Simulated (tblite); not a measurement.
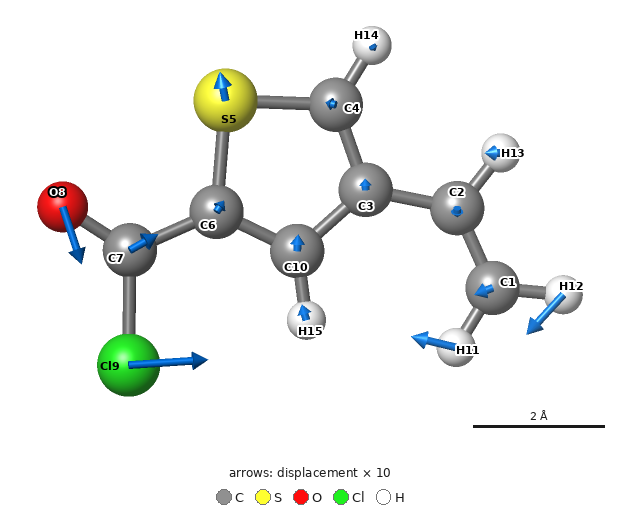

This is a relaxation of C₇H₅ClOS. The starting structure is drawn; blue arrows show the displacements, magnified 10 times. The two geometries are superimposed by the best rigid fit.

A ball-and-stick model, seen face on.

Method: tblite, GFN2-xTB geometry optimisation, gas phase. 

What did the optimiser do to the structure, and how much energy did it gain?

The largest move after the best rigid fit is that of Cl9, 0.12 Å. Largest moves by element: Cl 0.12 Å, O 0.09 Å, H 0.08 Å, C 0.05 Å, S 0.05 Å. Near-neighbour distances that change, for instance: C7–O8 1.234 → 1.190 Å, C6–C7 1.468 → 1.435 Å, S5–C6 1.716 → 1.742 Å, C1–H12 1.098 → 1.076 Å. Bond angles that change, for instance: C6–C7–O8 123.6° → 128.4°, C3–C2–H13 117.5° → 114.7°, C1–C2–H13 117.2° → 119.9°. The energy falls by 0.155 eV in 39 geometry steps. The run took 0.34 s on 1 thread of Arm Neoverse V1, on a shared host.
